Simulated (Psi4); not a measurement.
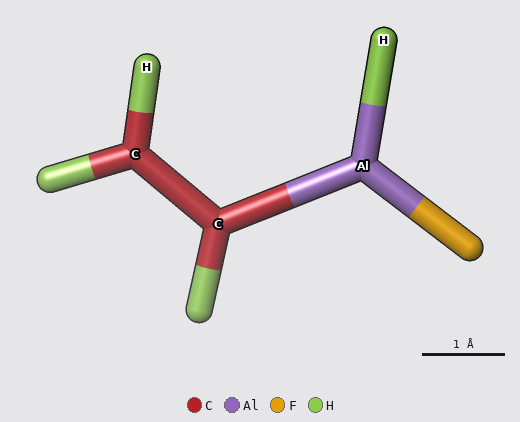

Fig. 1: The input geometry (stick view, seen on its broad side). Sticks mark near contacts. Bond lengths as drawn: Al–C 1.93 Å, Al–F 1.65 Å, Al–H 1.58 Å, C–C 1.34 Å and C–H 1.09 Å.

# C₂H₄AlF: energy and gradient calculation

- system: C₂H₄AlF, SMILES C=[CH][AlH][F]
- method: B3LYP/cc-pVDZ, RKS (Psi4 1.11)

The geometry comes from this level: PBE0-D4/def2-TZVP.

### Input (c2h4alf.py)
```python
import psi4

psi4.set_memory('1600 MB')
psi4.set_num_threads(1)
psi4.core.set_output_file('run.log', False)

geom = psi4.geometry("""
0 1
C      0.611900     1.238300    -0.082900
C     -0.207300     0.389100     0.543300
Al    -0.435800    -1.365900    -0.215900
F     -1.430800    -2.467800     0.507700
H      1.139800     0.961500    -0.994300
H      0.802500     2.249300     0.272800
H     -0.698800     0.740100     1.449200
H      0.310600    -1.801800    -1.535700
symmetry c1
""")

psi4.set_options({
    'basis': 'cc-pVDZ',
    'scf_type': 'df',
    'orbital_optimizer_package': 'ooo',
})

E = psi4.gradient("b3lyp", molecule=geom)
print('gradient / Eh bohr^-1')
print(E.np.round(6))
```

Hardware: 1 thread of Intel Xeon (Sapphire Rapids), 16 GiB of memory available, shared host.

Command:
```bash
python c2h4alf.py
```

### What the program printed
```
gradient() will perform analytic gradient computation.

   => Loading Basis Set <=

    Name: CC-PVDZ
    Role: ORBITAL
    Keyword: BASIS

         ---------------------------------------------------------
                                   SCF
                              RKS Reference
                        1 Threads,   1525 MiB Core
         ---------------------------------------------------------

  ==> Geometry <==

    Molecular point group: c1
    Full point group: C1

    Geometry (in Angstrom), charge = 0, multiplicity = 1:

       Center              X                  Y                   Z               Mass
    ------------   -----------------  -----------------  -----------------  -----------------
         C            1.051292828084     2.076600027121    -0.198161577580    12.000000000000
         C            0.232092828084     1.227400027121     0.428038422420    12.000000000000
         AL           0.003592828084    -0.527599972879    -0.331161577580    26.981538530000
         F           -0.991407171916    -1.629499972879     0.392438422420    18.998403162730
         H            1.579192828084     1.799800027121    -1.109561577580     1.007825032230
         H            1.241892828084     3.087600027121     0.157538422420     1.007825032230
         H           -0.259407171916     1.578400027121     1.333938422420     1.007825032230
         H            0.749992828084    -0.963499972879    -1.650961577580     1.007825032230

  Running in c1 symmetry.

  Rotational constants: A =      0.85086  B =      0.09582  C =      0.08612 [cm^-1]
  Rotational constants: A =  25508.27353  B =   2872.54202  C =   2581.80125 [MHz]
  Nuclear repulsion =  136.223402690787367

  Charge       = 0
  Multiplicity = 1
  Electrons    = 38
  Nalpha       = 19
  Nbeta        = 19

  ==> Algorithm <==

  SCF Algorithm Type is DF.
  DIIS enabled.
  MOM disabled.
  Fractional occupation disabled.
  Guess Type is SAD.
  Energy threshold   = 1.00e-08
  Density threshold  = 1.00e-08
  Integral threshold = 1.00e-12

  ==> Primary Basis <==

  Basis Set: CC-PVDZ
    Blend: CC-PVDZ
    Number of shells: 38
    Number of basis functions: 80
    Number of Cartesian functions: 84
    Spherical Harmonics?: true
    Max angular momentum: 2

  ==> DFT Potential <==

   => LibXC <=

    Version 7.1.2

   => Composite Functional: B3LYP <=

    B3LYP Hyb-GGA Exchange-Correlation Functional

    Deriv               =              1
    GGA                 =           TRUE
    Meta                =          FALSE

    Exchange Hybrid     =           TRUE
    MP2 Hybrid          =          FALSE

   => Exchange Functionals <=

    0.0800   Slater exchange
    0.7200         Becke 88

   => Exact (HF) Exchange <=

    0.2000               HF

   => Correlation Functionals <=

    0.1900   Vosko, Wilk & Nusair (VWN5_RPA)
    0.8100   Lee, Yang & Parr

   => LibXC Density Thresholds  <==

    XC_HYB_GGA_XC_B3LYP:  1.00E-15

   => Molecular Quadrature <=

    Radial Scheme          =       TREUTLER
    Pruning Scheme         =           NONE
    Nuclear Scheme         =       TREUTLER

    Blocking Scheme        =         OCTREE
    BS radius alpha        =              1
    Pruning alpha          =              1
    Radial Points          =             75
    Spherical Points       =            302
    Total Points           =         173836
    Total Blocks           =           1341
    Max Points             =            256
    Max Functions          =             80
    Weights Tolerance      =       1.00E-15

   => Loading Basis Set <=

    Name: (CC-PVDZ AUX)
    Role: JKFIT
    Keyword: DF_BASIS_SCF

  ==> Integral Setup <==

  DFHelper Memory: AOs need 0.022 GiB; user supplied 0.783 GiB.
  SCF_SUBTYPE=INCORE selected. In-core MEM_DF algorithm will be used.
  Using in-core AOs.

  ==> MemDFJK: Density-Fitted J/K Matrices <==

    J tasked:                   Yes
    K tasked:                   Yes
    wK tasked:                   No
    Memory [MiB]:               801
    Algorithm:                 Core
    Schwarz Cutoff:           1E-12
    Mask sparsity (%):       2.3750
    Fitting Condition:        1E-10

   => Auxiliary Basis Set <=

  Basis Set: (CC-PVDZ AUX)
    Blend: CC-PVDZ-JKFIT
    Number of shells: 144
    Number of basis functions: 414
    Number of Cartesian functions: 473
    Spherical Harmonics?: true
    Max angular momentum: 3

  Cached 100.0% of DFT collocation blocks in 0.334 [GiB].

  Minimum eigenvalue in the overlap matrix is 3.4408824351E-03.
  Reciprocal condition number of the overlap matrix is 6.8194081157E-04.
    Using symmetric orthogonalization.

  ==> Pre-Iterations <==

  SCF Guess: Superposition of Atomic Densities via on-the-fly atomic UHF (no occupation information).

   -------------------------
    Irrep   Nso     Nmo
   -------------------------
     A         80      80
   -------------------------
    Total      80      80
   -------------------------

  ==> Iterations <==

                           Total Energy        Delta E     RMS |[F,P]|

   @DF-RKS iter SAD:  -420.12547549555899   -4.20125e+02   0.00000e+00
   @DF-RKS iter   1:  -420.63701101958299   -4.20637e+02   9.82976e-03 ADIIS+DIIS
   @DF-RKS iter   2:  -420.63701101958299    0.00000e+00   1.38572e-02 EDIIS+DIIS
   @DF-RKS iter   3:  -420.95143468207010   -3.14424e-01   1.20748e-03 EDIIS+DIIS
   @DF-RKS iter   4:  -420.95363823261903   -2.20355e-03   8.47351e-04 ADIIS+DIIS
   @DF-RKS iter   5:  -420.95544220280880   -1.80397e-03   1.37227e-04 ADIIS+DIIS
   @DF-RKS iter   6:  -420.95550325050800   -6.10477e-05   6.25858e-05 ADIIS+DIIS
   @DF-RKS iter   7:  -420.95551563736893   -1.23869e-05   2.21006e-05 DIIS
   @DF-RKS iter   8:  -420.95551733786147   -1.70049e-06   3.57960e-06 DIIS
   @DF-RKS iter   9:  -420.95551737792368   -4.00622e-08   1.30857e-06 DIIS
   @DF-RKS iter  10:  -420.95551737947522   -1.55154e-09   9.74306e-07 DIIS
   @DF-RKS iter  11:  -420.95551738176852   -2.29329e-09   1.09649e-07 DIIS
   @DF-RKS iter  12:  -420.95551738180404   -3.55271e-11   4.26759e-08 DIIS
   @DF-RKS iter  13:  -420.95551738180933   -5.28644e-12   2.50902e-08 DIIS
   @DF-RKS iter  14:  -420.95551738181211   -2.78533e-12   1.22136e-09 Converged
  Energy and wave function converged.

  ==> Post-Iterations <==

   Electrons on quadrature grid:
      Ntotal   =   37.9999723505 ; deviation = -2.765e-05

    Orbital Energies [Eh]
    ---------------------

    Doubly Occupied:

       1A    -56.069149     2A    -24.654631     3A    -10.209895
       4A    -10.181482     5A     -4.155707     6A     -2.712433
       7A     -2.708176     8A     -2.704527     9A     -1.137576
      10A     -0.770725    11A     -0.575948    12A     -0.477618
      13A     -0.450619    14A     -0.413075    15A     -0.396596
      16A     -0.393920    17A     -0.353444    18A     -0.296761
      19A     -0.294623

    Virtual:

      20A     -0.055848    21A      0.012348    22A      0.016306
      23A      0.044549    24A      0.088625    25A      0.101677
      26A      0.130833    27A      0.167706    28A      0.186718
      29A      0.221266    30A      0.264093    31A      0.267522
      32A      0.294049    33A      0.317698    34A      0.338591
      35A      0.401675    36A      0.412315    37A      0.493631
      38A      0.504894    39A      0.540216    40A      0.586656
      41A      0.589975    42A      0.620107    43A      0.693158
      44A      0.704723    45A      0.742166    46A      0.817267
      47A      0.894366    48A      0.950939    49A      1.018342
      50A      1.019449    51A      1.142362    52A      1.213291
      53A      1.296222    54A      1.314177    55A      1.351131
      56A      1.385545    57A      1.433905    58A      1.465761
      59A      1.489295    60A      1.583268    61A      1.588357
      62A      1.621999    63A      1.694594    64A      1.700310
      65A      1.812660    66A      1.879440    67A      1.896168
      68A      1.990994    69A      1.998735    70A      2.142473
      71A      2.299534    72A      2.376442    73A      2.413999
      74A      2.611605    75A      2.786420    76A      3.598722
      77A      3.604763    78A      3.616891    79A      3.668566
      80A      3.708543

    Final Occupation by Irrep:
              A
    DOCC [    19 ]
    NA   [    19 ]
    NB   [    19 ]

  @DF-RKS Final Energy:  -420.95551738181115

   => Energetics <=

    Nuclear Repulsion Energy =            136.2234026907873670
    One-Electron Energy =                -852.4332018639101989
    Two-Electron Energy =                 328.7868105000824812
    DFT Exchange-Correlation Energy =     -33.5325287087707622
    Empirical Dispersion Energy =           0.0000000000000000
    VV10 Nonlocal Energy =                  0.0000000000000000
    Total Energy =                       -420.9555173818111484

Computation Completed

Properties will be evaluated at   0.000000,   0.000000,   0.000000 [a0]

Properties computed using the SCF density matrix

 Multipole Moments:

 ------------------------------------------------------------------------------------
     Multipole            Electronic (a.u.)      Nuclear  (a.u.)        Total (a.u.)
 ------------------------------------------------------------------------------------

 L = 1.  Multiply by 2.5417464519 to convert [e a0] to [Debye]
 Dipole X            :         -3.6468638            4.0365069            0.3896431
 Dipole Y            :         -6.4713187            7.1847407            0.7134220
 Dipole Z            :          1.1432802           -1.2527749           -0.1094948
 Magnitude           :                                                    0.8202327

 ------------------------------------------------------------------------------------

	total time  =          6 seconds =       0.10 minutes

         ------------------------------------------------------------
                                   SCF GRAD
         ------------------------------------------------------------

  ==> Geometry <==

    Molecular point group: c1
    Full point group: C1

    Geometry (in Angstrom), charge = 0, multiplicity = 1:

       Center              X                  Y                   Z               Mass
    ------------   -----------------  -----------------  -----------------  -----------------
         C            1.051292828084     2.076600027121    -0.198161577580    12.000000000000
         C            0.232092828084     1.227400027121     0.428038422420    12.000000000000
         AL           0.003592828084    -0.527599972879    -0.331161577580    26.981538530000
         F           -0.991407171916    -1.629499972879     0.392438422420    18.998403162730
         H            1.579192828084     1.799800027121    -1.109561577580     1.007825032230
         H            1.241892828084     3.087600027121     0.157538422420     1.007825032230
         H           -0.259407171916     1.578400027121     1.333938422420     1.007825032230
         H            0.749992828084    -0.963499972879    -1.650961577580     1.007825032230

  Nuclear repulsion =  136.223402690787367

  ==> Basis Set <==

  Basis Set: CC-PVDZ
    Blend: CC-PVDZ
    Number of shells: 38
    Number of basis functions: 80
    Number of Cartesian functions: 84
    Spherical Harmonics?: true
    Max angular momentum: 2

  ==> DFJKGrad: Density-Fitted SCF Gradients <==

    Gradient:                    1
    J tasked:                  Yes
    K tasked:                  Yes
    wK tasked:                  No
    Integrals threads:           1
    Memory [MiB]:             1144
    Schwarz Cutoff:          1E-12
    Fitting Condition:       1E-10

   => Auxiliary Basis Set <=

  Basis Set: (CC-PVDZ AUX)
    Blend: CC-PVDZ-JKFIT
    Number of shells: 144
    Number of basis functions: 414
    Number of Cartesian functions: 473
    Spherical Harmonics?: true
    Max angular momentum: 3

  ==> DFT Potential <==

   => LibXC <=

    Version 7.1.2

   => Composite Functional: B3LYP <=

    B3LYP Hyb-GGA Exchange-Correlation Functional

    Deriv               =              1
    GGA                 =           TRUE
    Meta                =          FALSE

    Exchange Hybrid     =           TRUE
    MP2 Hybrid          =          FALSE

   => Exchange Functionals <=

    0.0800   Slater exchange
    0.7200         Becke 88

   => Exact (HF) Exchange <=

    0.2000               HF

   => Correlation Functionals <=

    0.1900   Vosko, Wilk & Nusair (VWN5_RPA)
    0.8100   Lee, Yang & Parr

   => LibXC Density Thresholds  <==

    XC_HYB_GGA_XC_B3LYP:  1.00E-15

   => Molecular Quadrature <=

    Radial Scheme          =       TREUTLER
    Pruning Scheme         =           NONE
    Nuclear Scheme         =       TREUTLER

    Blocking Scheme        =         OCTREE
    BS radius alpha        =              1
    Pruning alpha          =              1
    Radial Points          =             75
    Spherical Points       =            302
    Total Points           =         173836
    Total Blocks           =           1341
    Max Points             =            256
    Max Functions          =             80
    Weights Tolerance      =       1.00E-15

  -Total Gradient:
     Atom            X                  Y                   Z
    ------   -----------------  -----------------  -----------------
       1       -0.004175775133    -0.004894129999     0.002848553418
       2        0.004386104031     0.005938611729    -0.002491658419
       3       -0.014163604561    -0.013106691572     0.011891112401
       4        0.015995418996     0.017835840690    -0.011551502181
       5       -0.003079968826     0.001442041359     0.005206832211
       6       -0.001215051393    -0.005928650943    -0.001938170558
       7        0.003057137471    -0.001708877012    -0.005357434399
       8       -0.000558846636     0.000633324809     0.001171580439

	total time  =          2 seconds =       0.03 minutes
```

### Standard output
```
gradient / Eh bohr^-1
[[-0.004176 -0.004894  0.002849]
 [ 0.004386  0.005939 -0.002492]
 [-0.014164 -0.013107  0.011891]
 [ 0.015995  0.017836 -0.011552]
 [-0.00308   0.001442  0.005207]
 [-0.001215 -0.005929 -0.001938]
 [ 0.003057 -0.001709 -0.005357]
 [-0.000559  0.000633  0.001172]]
```

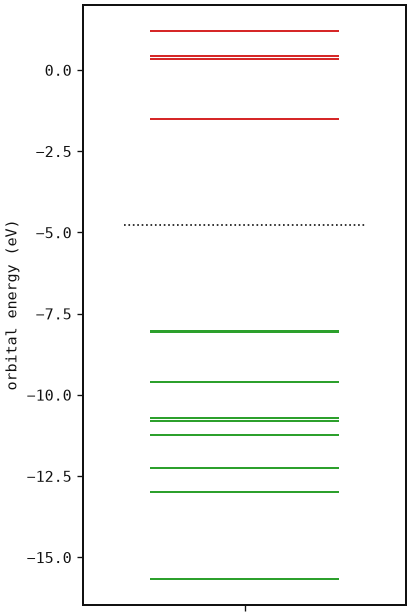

Fig. 2: Orbital energies near the frontier; the dotted line parts filled from empty levels, and levels within 0.02 eV of each other stand side by side. Highest filled −8.02 eV, lowest empty −1.52 eV, 6.50 eV apart.

### Summary

| quantity | value |
| --- | --- |
| outcome | converged |
| total energy | −420.955517 hartree |
| basis functions | 80 |
| largest force | 1.368 eV/Å |
| HOMO | −8.02 eV |
| LUMO | −1.52 eV |
| dipole moment | 2.08 D |
| wall time | 8.7 s |
| peak memory | 0.61 GiB |
